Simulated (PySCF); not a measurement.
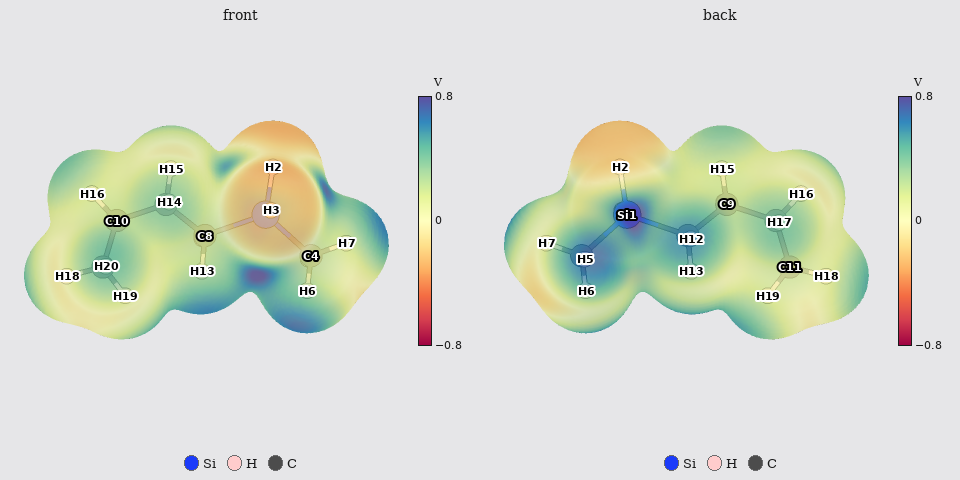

*C₅H₁₄Si (SiH2Me(nBu)). The molecular electrostatic potential painted on the density surface at 0.002 e/bohr³, seen from the front and from behind; red is negative and blue positive.*

Geometry: PBE0-D3(BJ)/def2-SVP.

The calculation used PBE0/pcSseg-1, SCF density, gas phase, non-relativistic (PySCF).

```xyz
20

Si    0.6398    1.8663    0.6820
H     0.6507    1.9380    2.1802
H     2.0699    1.8282    0.2334
C    -0.2006    3.3950   -0.0212
H    -1.2507    3.4539    0.3050
H    -0.1864    3.3797   -1.1222
H     0.3091    4.3122    0.3113
C    -0.2303    0.2869    0.1291
C     0.4147   -1.0024    0.6355
C    -0.3101   -2.2821    0.2217
C    -0.3107   -2.5473   -1.2761
H    -1.2829    0.3415    0.4633
H    -0.2650    0.3010   -0.9747
H     1.4612   -1.0528    0.2828
H     0.4755   -0.9707    1.7370
H     0.1572   -3.1359    0.7414
H    -1.3509   -2.2400    0.5901
H    -0.8023   -3.5028   -1.5139
H    -0.8427   -1.7601   -1.8328
H     0.7168   -2.5944   -1.6722
```

Describe the electrostatic potential map.

Answer. The most negative region (about −0.3 V) lies over H2 and H3, the most positive (about +0.8 V, or +18 kcal/mol for a unit charge) over Si1.

How polar is the molecule by this calculation?

Answer. Its dipole moment is 0.77 D.

Cost: the PBE0/pcSseg-1 NMR shielding run behind this (20 atoms in its input) took 71 s of wall time on one thread of AMD EPYC, with a peak memory of 1.1 GiB. The host was shared, so the time is rough.
